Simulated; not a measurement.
Input

```
crystal:
  periodic: [false, false, false]
  atoms:
    - {symbol: Si, position_ang: [-0.922921, -0.041988, -0.708041]}
    - {symbol: Cl, position_ang: [2.745873, 1.116533, -0.442470]}
    - {symbol: Cl, position_ang: [0.192468, -0.996097, -2.140143]}
    - {symbol: Cl, position_ang: [-2.906368, -0.420407, -1.071836]}
    - {symbol: H, position_ang: [-0.717903, 1.410135, -0.877428]}
    - {symbol: H, position_ang: [3.203631, 2.008695, 0.352453]}
    - {symbol: C, position_ang: [-0.468109, -0.673856, 0.966511]}
    - {symbol: H, position_ang: [-1.067002, -0.173363, 1.731147]}
    - {symbol: H, position_ang: [0.589262, -0.481119, 1.160398]}
    - {symbol: H, position_ang: [-0.648931, -1.748635, 1.029509]}
basis:
  gaussian: {orbitals: def2-TZVPP}
hamiltonian: {xc: pbe0, dispersion: d4}
output: {orbitals: {seedname: orbitals}}
```

Launched as:

```sh
dft run in.yaml --threads 8 --pin off --events-out ev --progress --plain --max-ram 19148MiB
```

The product side of a reaction path; geometry: PBE0-D4/def2-TZVP.

Level of theory: RKS PBE0-D4/def2-TZVPP.

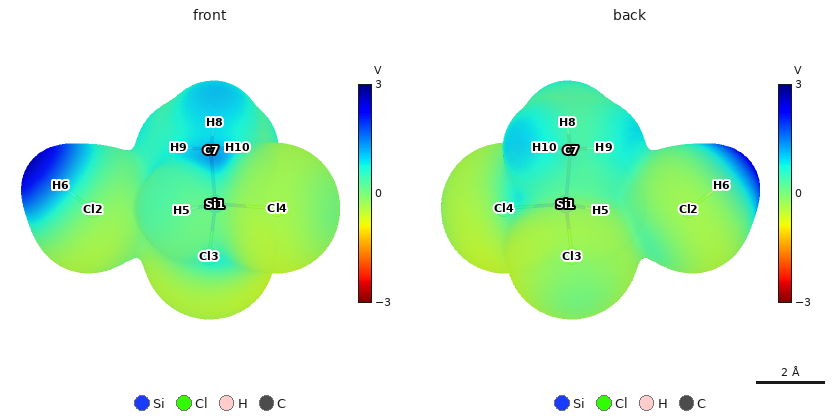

CH4Cl2Si···HCl. The electrostatic potential painted on the density surface at 0.002 e/bohr³, seen from the front and from behind; the colour scale runs from red (negative) to blue (positive).

> Which sites attract a positive test charge, and which a negative one?

A positive charge is drawn to the negative regions and a negative charge to the positive ones. The most negative region (about −0.5 V, or −12 kcal/mol for a unit charge) lies over Cl3 and Cl4, the most positive (about +2.6 V, or +60 kcal/mol for a unit charge) over H6.

Run time: the PBE0-D4/def2-TZVPP run behind this (10 atoms in its input) needed 2.3 s of wall time on 8 threads of Arm Neoverse V2. The host was shared, so the time is rough. The program was a development build.
